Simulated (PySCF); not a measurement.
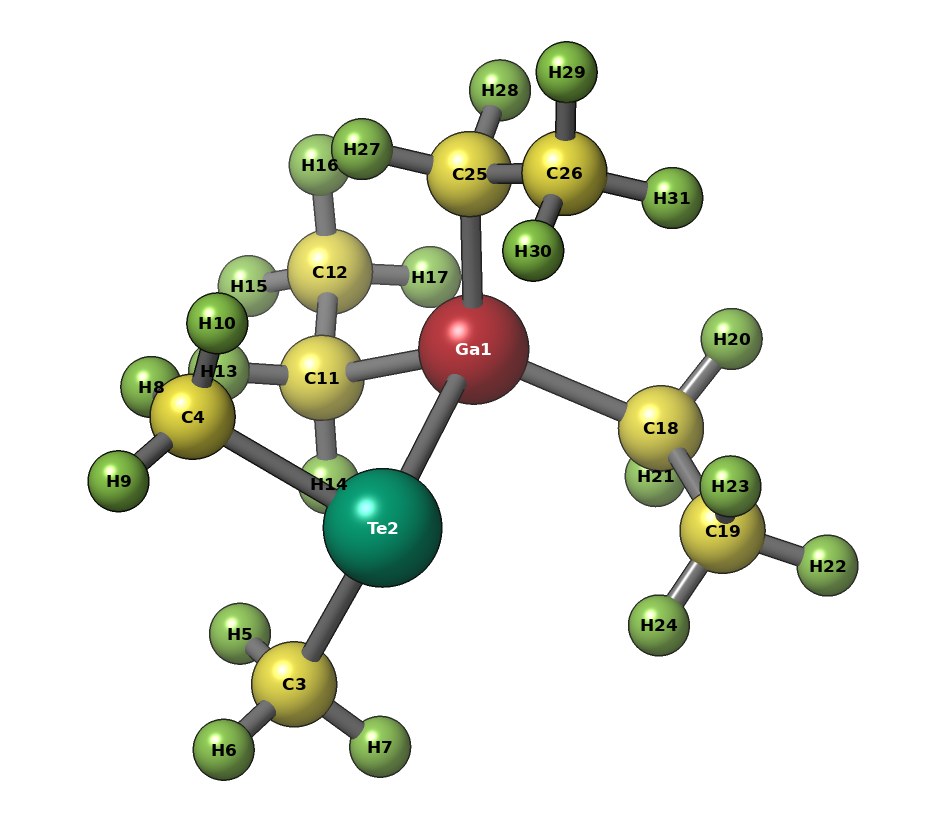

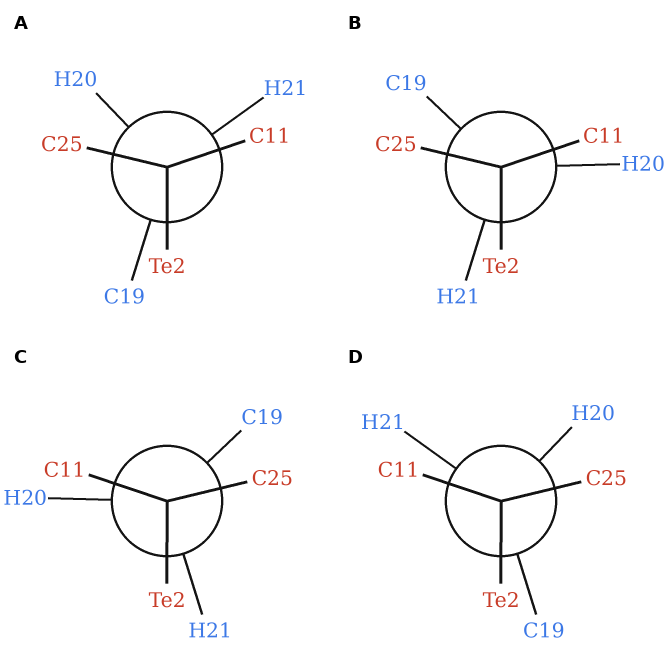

Atoms fade into the background with distance from the viewer. Bonds that would overlap in a projection are set slightly apart. The computed structure is the end point of a PBE0-D3(BJ)/def2-SVP optimisation. No frequency run is at hand to confirm it as a minimum.

Q: Which Newman projection shows the view along Ga1–C18, with Ga1 in front?

A: D. The torsion angle Te2–Ga1–C18–C19 is −14°, synperiplanar (eclipsed).

The PBE0-D3(BJ)/def2-SVP geometry optimisation behind this (31 atoms in its input) took 4.5 min of wall time on 2 threads of AMD EPYC 9R45, with a peak memory of 2.3 GiB. The host was shared with other jobs.
